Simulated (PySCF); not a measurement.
Single-point calculation, with input and output: Si₂H₅O

The run: single-point calculation of Si₂H₅O, multiplicity 4, SMILES O[SiH][SiH3]. Method and program: B3LYP/def2-SVPD, UKS (PySCF 2.14.0).

The geometry is that of the parent species in another charge or spin state. The geometry comes from this level: PBE0-D4/def2-TZVP.

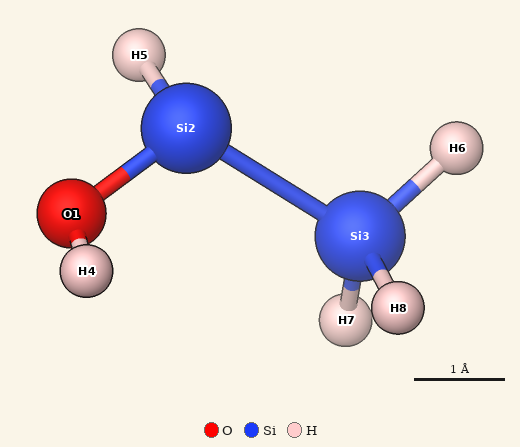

The input geometry (ball-and-stick view, seen at a tilt; atoms are numbered from 1 in the order of the input).

Results in brief

| quantity | value |
| --- | --- |
| outcome | converged |
| total energy | −656.796708 hartree |
| basis functions | 111 |
| ⟨S²⟩ | 3.755 |
| dipole moment | 1.18 D |
| hardware | 1 thread of Arm Neoverse V1, 112 GiB of memory available, shared host |
| wall time | 59 s |
| peak memory | 0.61 GiB |

Input file (input.py)
```python
from pyscf import gto, dft

mol = gto.Mole()
mol.atom = 'mol.xyz'
mol.verbose = 3
mol.max_memory = 1860
mol.basis = 'def2-svpd'
mol.spin = 3
mol.build()

mf = dft.UKS(mol, xc='b3lyp')
mf.conv_tol = 1e-10
mf.grids.level = 5
mf.kernel()
if not mf.converged:
    mf = mf.newton().run(mf.mo_coeff, mf.mo_occ)

e_final = mf.e_tot
print('E = %.10f Eh' % e_final)
```

File mol.xyz
```
8

O     -0.929000     0.938400    -1.717100
Si     0.090400     1.134000    -0.425000
Si     0.314200    -0.774200     0.917600
H     -1.805900     0.598400    -1.530300
H      1.378700     1.582300    -1.024400
H      1.190000    -0.426800     2.069000
H      0.883900    -1.960400     0.216700
H     -1.030200    -1.148700     1.437600
```

Launch command:
```bash
OMP_NUM_THREADS=1 python input.py
```

Output
```
WARN: HOMO -0.0582294334119058 >= LUMO -0.313310855975964

WARN: HOMO -0.0947635252983501 >= LUMO -0.176470068569113

WARN: HOMO -0.0987042624809162 >= LUMO -0.263286760062648

WARN: HOMO -0.0964103031897316 >= LUMO -0.256846150261526

WARN: HOMO -0.095186893227682 >= LUMO -0.248465541862009

WARN: HOMO -0.0959637733383163 >= LUMO -0.248135360837296

WARN: HOMO -0.0958012941294313 >= LUMO -0.246797752396038

WARN: HOMO -0.0959536471879723 >= LUMO -0.246620389128185

WARN: HOMO -0.095905827992965 >= LUMO -0.246483693504151

WARN: HOMO -0.0959227736704782 >= LUMO -0.246472027902013

WARN: HOMO -0.0959118020690863 >= LUMO -0.246439334543214

WARN: HOMO -0.0959189571840757 >= LUMO -0.246443966724475

WARN: HOMO -0.0959137465012683 >= LUMO -0.246433440046369

WARN: HOMO -0.0959146311823291 >= LUMO -0.246435036895161

WARN: HOMO -0.0959142180704702 >= LUMO -0.246433820672073

WARN: HOMO -0.0959142533639072 >= LUMO -0.246433689732608

converged SCF energy = -656.796708152389  <S^2> = 3.7546533  2S+1 = 4.002326
E = -656.7967081524 Eh
```
